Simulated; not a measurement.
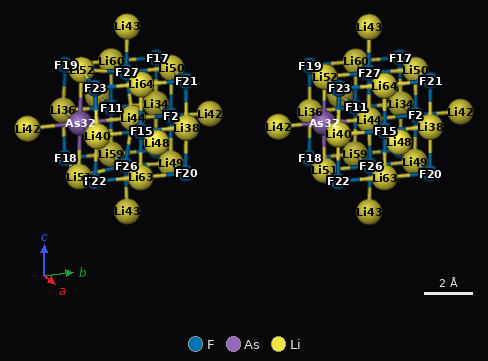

Two geometries of a defect cell of composition F₃₁AsLi₃₂ (cell charge +1), drawn at one scale. One is the start of a relaxation, the other its converged end. The picture is a ball-and-stick view of the atoms within 4.2 Å of the atom that moves most (axes of the cell of the calculation (origin shifted)), seen slightly off an axis.

These are results of DFT, PBEsol, PAW, plane waves, not measurements. Set-up: plane-wave cutoff 420 eV; k-point mesh 1 × 1 × 1; mesh shifted by (0.25, 0.25, 0.25); collinear spin; atoms relaxed in a fixed cell; force threshold 0.03 eV/Å; at most 80 steps.

Which of the two is the end point?

Answer. The left one is the relaxed one. A Li atom moves most: 0.34 Å roughly along +b. By element the largest moves are Li 0.34 Å, F 0.07 Å, As 0.01 Å. The cell stays as it was. Some distances before and after: F–Li 2.057 → 1.698 Å, As–Li 1.978 → 2.312 Å, As–Li 2.007 → 2.315 Å, F–Li 1.967 → 1.696 Å. Bond angles that change, for instance: Li–F–Li 88.7° → 107.4°, Li–F–Li 88.1° → 106.0°, Li–F–Li 89.6° → 105.6°. The energy falls by 3.917 eV per cell of the calculation in 7 geometry steps. The largest force component goes from 4.6 to 0.012 eV/Å. The program noted that the starting moments weren't kept.

Limits of the set-up: the periodic images lie only 8.0 Å apart, so the values are limited by the cell's size; the cell is charged, on a uniform background, and energies carry no finite-size correction.

The PBEsol relaxation behind this (64 atoms in its input) needed 6.5 s (wall time) on one NVIDIA GB200 GPU, with 8 threads of Arm Neoverse V2. Launch command: `dft run in.yaml --threads 8 --pin off --max-ram 118750MiB --runs-dir r --events-out ev --progress --plain --backend cuda --devices 0, --max-vram 170GiB`. The host was shared with other jobs. The program was a development build.
